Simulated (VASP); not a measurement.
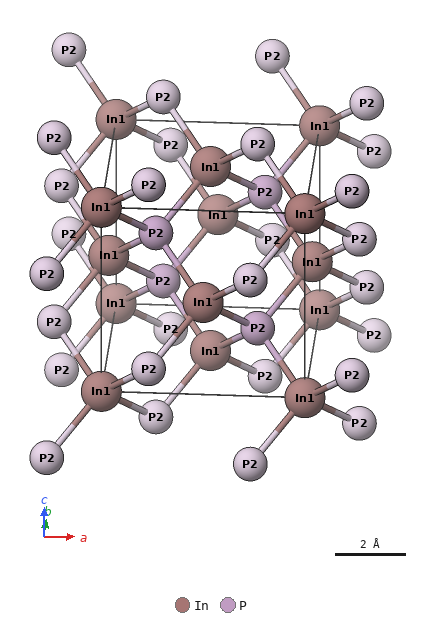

The starting structure (ball-and-stick view of the cell 4 times as large as that of the calculation, set on its symmetry axes, seen at an oblique angle; neighbours outside the cell are drawn fainter; atoms are numbered from 1 in the order of the input). An atom can appear more than once, as a periodic image.

InP: geometry relaxation (part 1 of 2)

The run: geometry relaxation of InP (F-43m, 2 atoms in the cell). Method and program: Kohn-Sham DFT of a periodic cell, PBEsol, VASP PAW PBE potentials, recommended, no spin polarisation (VASP 6.6.1).

The structure was built on a prototype by a generator; it need not be a known phase.

### OSZICAR
```
N       E                     dE             d eps       ncg     rms          rms(c)
DAV:   1     0.118199931463E+03    0.11820E+03   -0.92541E+03   754   0.170E+03
DAV:   2    -0.544348005053E+00   -0.11874E+03   -0.11499E+03   759   0.350E+02
DAV:   3    -0.931440640343E+01   -0.87701E+01   -0.86974E+01  1020   0.957E+01
DAV:   4    -0.954915435097E+01   -0.23475E+00   -0.23445E+00   844   0.170E+01
DAV:   5    -0.956063074334E+01   -0.11476E-01   -0.11476E-01  1139   0.349E+00    0.548E+00
DAV:   6    -0.919062962820E+01    0.37000E+00   -0.69572E-01  1124   0.165E+01    0.324E+00
DAV:   7    -0.915681264466E+01    0.33817E-01   -0.17469E-01  1059   0.418E+00    0.111E+00
DAV:   8    -0.915399233577E+01    0.28203E-02   -0.15814E-02  1007   0.182E+00    0.350E-01
DAV:   9    -0.915415707094E+01   -0.16474E-03   -0.16737E-03   975   0.658E-01    0.168E-01
DAV:  10    -0.915417968051E+01   -0.22610E-04   -0.16898E-04  1017   0.112E-01    0.114E-01
DAV:  11    -0.915420066843E+01   -0.20988E-04   -0.22659E-05   898   0.494E-02    0.235E-02
DAV:  12    -0.915420229632E+01   -0.16279E-05   -0.15446E-05   989   0.834E-02    0.171E-02
DAV:  13    -0.915420227495E+01    0.21374E-07   -0.86159E-07   497   0.106E-02
   1 F= -.91542023E+01 E0= -.91542023E+01  d E =-.915420E+01
       N       E                     dE             d eps       ncg     rms          rms(c)
DAV:   1    -0.918606551466E+01   -0.31863E-01   -0.79738E-01   944   0.203E+01    0.115E+00
DAV:   2    -0.915953580187E+01    0.26530E-01   -0.55542E-02   949   0.603E+00    0.413E-01
DAV:   3    -0.915495023648E+01    0.45856E-02   -0.14558E-02   984   0.284E+00    0.229E-01
DAV:   4    -0.915493187782E+01    0.18359E-04   -0.62808E-04   789   0.275E-01    0.171E-01
DAV:   5    -0.915483265772E+01    0.99220E-04   -0.71802E-05   937   0.930E-02    0.678E-02
DAV:   6    -0.915481904546E+01    0.13612E-04   -0.29199E-05  1151   0.624E-02    0.144E-02
DAV:   7    -0.915481967065E+01   -0.62520E-06   -0.36149E-06   841   0.261E-02
   2 F= -.91548197E+01 E0= -.91548197E+01  d E =-.617396E-03
       N       E                     dE             d eps       ncg     rms          rms(c)
DAV:   1    -0.915896724195E+01   -0.41482E-02   -0.97376E-02   944   0.693E+00    0.417E-01
DAV:   2    -0.915562525720E+01    0.33420E-02   -0.71335E-03   944   0.222E+00    0.144E-01
DAV:   3    -0.915507670784E+01    0.54855E-03   -0.17073E-03   989   0.977E-01    0.828E-02
DAV:   4    -0.915507579429E+01    0.91354E-06   -0.73418E-05   779   0.925E-02    0.601E-02
DAV:   5    -0.915507068533E+01    0.51090E-05   -0.90348E-06   996   0.334E-02    0.218E-02
DAV:   6    -0.915507266366E+01   -0.19783E-05   -0.31724E-06  1022   0.229E-02    0.546E-03
DAV:   7    -0.915507186741E+01    0.79625E-06   -0.35166E-07   402   0.951E-03
   3 F= -.91550719E+01 E0= -.91550719E+01  d E =-.869592E-03
```

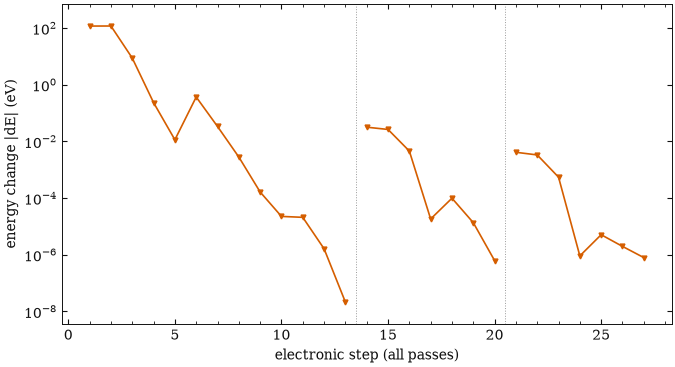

Convergence of the self-consistent field: energy change |dE| against the electronic step. Each stretch between dotted lines is the SCF of one geometry step of a relaxation. The 3 ionic steps take 7 to 13 electronic steps each. The density is held fixed in the first few steps, and dE rises again when its update begins.

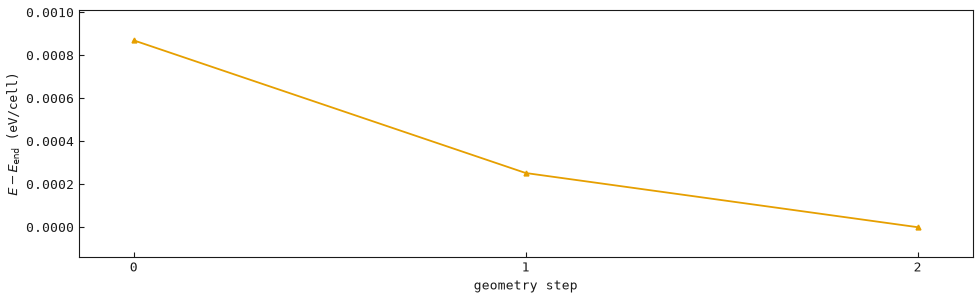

Progress of the relaxation, step by step (steps are counted from 0). The energy falls by 0.9 meV per cell of the calculation in 2 geometry steps. All forces vanish by symmetry, so only the cell relaxes. The atoms keep their places relative to the cell (all moves are under 0.005 Å). Cell: a = b = c 5.861 → 5.879 Å (+0.3 %). Volume +0.9 %. Distances before and after: In1–P2 2.538 → 2.546 Å. The space group stays F-43m (No. 216). (Atoms are counted from 1 in the order of the input.)

### Parts of OUTCAR
```
PREC = Accurate
   ENCUT = 600
   EDIFF = 1E-6
   ISMEAR = 0
   LREAL = F
   LASPH = T
   NELM = 80
   ISIF = 3
   GGA = PS
   IBRION = 2
   NSW = 90
   EDIFFG = -0.01

 ion  position               nearest neighbor table
   1  0.000  0.000  0.000-   2 2.54   2 2.54   2 2.54   2 2.54
   2  0.250  0.250  0.250-   1 2.54   1 2.54   1 2.54   1 2.54

  LATTYP: Found a face centered cubic cell.
 ALAT       =     5.8610000000

  Lattice vectors:

 A1 = (   0.0000000000,   2.9305000000,   2.9305000000)
 A2 = (   2.9305000000,   0.0000000000,   2.9305000000)
 A3 = (   2.9305000000,   2.9305000000,   0.0000000000)

Analysis of symmetry for initial positions (statically):
=====================================================================
 Subroutine PRICEL returns:
 Original cell was already a primitive cell.

 Routine SETGRP: Setting up the symmetry group for a
 face centered cubic supercell.

 Subroutine GETGRP returns: Found 24 space group operations
 (whereof 24 operations were pure point group operations)
 out of a pool of 48 trial point group operations.

The static configuration has the point symmetry T_d .

Analysis of symmetry for dynamics (positions and initial velocities):
=====================================================================
 Subroutine PRICEL returns:
 Original cell was already a primitive cell.

 Routine SETGRP: Setting up the symmetry group for a
 face centered cubic supercell.

 Subroutine GETGRP returns: Found 24 space group operations
 (whereof 24 operations were pure point group operations)
 out of a pool of 48 trial point group operations.

The dynamic configuration has the point symmetry T_d .

 Subroutine INISYM returns: Found 24 space group operations
 (whereof 24 operations are pure point group operations),
 and found     1 'primitive' translations

----------------------------------------------------------------------------------------

                                     Primitive cell

  volume of cell :      50.3333

  direct lattice vectors                    reciprocal lattice vectors
     0.000000000  2.930500000  2.930500000    -0.170619348  0.170619348  0.170619348
     2.930500000  0.000000000  2.930500000     0.170619348 -0.170619348  0.170619348
     2.930500000  2.930500000  0.000000000     0.170619348  0.170619348 -0.170619348

  length of vectors
     4.144352845  4.144352845  4.144352845     0.295521380  0.295521380  0.295521380

  position of ions in fractional coordinates (direct lattice)
     0.000000000  0.000000000  0.000000000
     0.250000000  0.250000000  0.250000000

  ion indices of the primitive-cell ions
   primitive index   ion index
                 1           1
                 2           2

----------------------------------------------------------------------------------------

 KPOINTS: Automatic mesh

Automatic generation of k-mesh.
 Grid dimensions read from file:
 generate k-points for:    8    8    8

 Generating k-lattice:

  Cartesian coordinates                     Fractional coordinates (reciprocal lattice)
    -0.021327419  0.021327419  0.021327419     0.125000000  0.000000000  0.000000000
     0.021327419 -0.021327419  0.021327419     0.000000000  0.125000000  0.000000000
     0.021327419  0.021327419 -0.021327419     0.000000000  0.000000000  0.125000000

  Length of vectors
     0.036940172  0.036940172  0.036940172

  Shift w.r.t. Gamma in fractional coordinates (k-lattice)
     0.000000000  0.000000000  0.000000000

 Subroutine IBZKPT returns following result:
 ===========================================

 Found     29 irreducible k-points:

 Following reciprocal coordinates:
            Coordinates               Weight
  0.000000  0.000000  0.000000      1.000000
  0.125000  0.000000  0.000000      8.000000
  0.250000  0.000000  0.000000      8.000000
  0.375000  0.000000  0.000000      8.000000
  0.500000  0.000000  0.000000      4.000000
  0.125000  0.125000  0.000000      6.000000
  0.250000  0.125000  0.000000     24.000000
  0.375000  0.125000  0.000000     24.000000
  0.500000  0.125000  0.000000     24.000000
 -0.375000  0.125000  0.000000     24.000000
 -0.250000  0.125000  0.000000     24.000000
 -0.125000  0.125000  0.000000     12.000000
  0.250000  0.250000  0.000000      6.000000
  0.375000  0.250000  0.000000     24.000000
  0.500000  0.250000  0.000000     24.000000
 -0.375000  0.250000  0.000000     24.000000
 -0.250000  0.250000  0.000000     12.000000
  0.375000  0.375000  0.000000      6.000000
  0.500000  0.375000  0.000000     24.000000
 -0.375000  0.375000  0.000000     12.000000
  0.500000  0.500000  0.000000      3.000000
  0.375000  0.250000  0.125000     24.000000
  0.500000  0.250000  0.125000     48.000000
 -0.375000  0.250000  0.125000     24.000000
 [... further k-points ...]
   k-points           NKPTS =     29   k-points in BZ     NKDIM =     29   number of bands    NBANDS=     13
   number of dos      NEDOS =    301   number of ions     NIONS =      2
   total plane-waves  NPLWV =  46656
   dimension x,y,z NGX =    36 NGY =   36 NGZ =   36
   dimension x,y,z NGXF=    72 NGYF=   72 NGZF=   72
   ions per type =               1   1
   NGX,Y,Z   is equivalent  to a cutoff of  14.44, 14.44, 14.44 a.u.
   NGXF,Y,Z  is equivalent  to a cutoff of  28.88, 28.88, 28.88 a.u.
 SYSTEM =  unknown system
   PREC   = accura    normal or accurate (medium, high low for compatibility)
   ISTART =      0    job   : 0-new  1-cont  2-samecut
   ICHARG =      2    charge: 1-file 2-atom 10-const
   ISPIN  =      1    spin polarized calculation?
   LNONCOLLINEAR =      F non collinear calculations
   LSORBIT =      F    spin-orbit coupling
   LASPH  =      T    aspherical Exc in radial PAW
   ENCUT  =  600.0 eV  44.10 Ry    6.64 a.u.   8.28  8.28  8.28*2*pi/ulx,y,z
   NELM   =     80;   NELMIN=  2; NELMDL= -5     # of ELM steps
   EDIFF  = 0.1E-05   stopping-criterion for ELM
   LREAL  =      F    real-space projection
   EDIFFG = -.1E-01   stopping-criterion for IOM
   NSW    =     90    number of steps for IOM
   IBRION =      2    ionic relax: 0-MD 1-quasi-New 2-CG
   NFREE  =      1    steps in history (QN), initial steepest desc. (CG)
   ISIF   =      3    stress and relaxation
   ISYM   =      2    0-nonsym 1-usesym 2-fastsym
   POTIM  = 0.5000    time-step for ionic-motion
   TEBEG  =    0.0;   TEEND  =   0.0 temperature during run
   PSTRESS=    0.0 pullay stress
   NELECT =      18.0000    total number of electrons
   NUPDOWN=      -1.0000    fix difference up-down
   EMIN   =  10.00;   EMAX   =-10.00  energy-range for DOS
   EFERMI =   0.00;   METHOD = LEGACY
   ISMEAR =     0;   SIGMA  =   0.03  broadening in eV -4-tet -1-fermi 0-gaus
   EFERMI_NEDOS =   21; number of points for ismear=-14 and -15
   IALGO  =     38    algorithm
   IMIX   =      4    mixing-type and parameters
     AMIX     =   0.40;   BMIX     =  1.00
     AMIX_MAG =   1.60;   BMIX_MAG =  1.00
  volume/ion in A,a.u.               =      25.17       169.83
  Fermi-wavevector in a.u.,A,eV,Ry     =   1.162021  2.195901 18.371846  1.350293
  Thomas-Fermi vector in A             =   2.298587
   LORBIT       =      0    0 simple, 1 ext, 2 COOP (PROOUT), +10 PAW based schemes
   GGA     = PS    functional components
   LHFCALC =     F    Hartree Fock is set to
   AEXX    =    0.0000 exact exchange contribution
   IVDW    =     0    specifies the selected vdW correction
   LEPSILON=     F    determine dielectric tensor
   LRPA    =     F    only Hartree local field effects (RPA)
 conjugate gradient relaxation of ions
 non-spin polarized calculation
 Gauss-broadening in eV      SIGMA  =   0.03
  energy-cutoff  :      600.00
  volume of cell :       50.33
 maximum number of plane-waves:      1700
 NGX is ok and might be reduce to    36
   NGX = 17   NGY = 17   NGZ = 17

--------------------------------------- Ionic step        1  -------------------------------------------

 number of electron      17.9999998 magnetization

 Free energy of the ion-electron system (eV)
  ---------------------------------------------------
  ext. energy  EPLUGINS =         0.00000000
  ---------------------------------------------------
  free energy    TOTEN  =        -9.15420227 eV

  energy without entropy =       -9.15420227  energy(sigma->0) =       -9.15420227

------------------------ aborting loop because EDIFF is reached ----------------------------------------
```

The PBEsol cell relaxation behind this (2 atoms in its input) needed 28 s of wall time on one MPI rank of Intel Xeon 6975P-C (Granite Rapids). Command: `mpirun -np 1 vasp_std > vasp.out`. The host was shared with other jobs, which can slow a run.
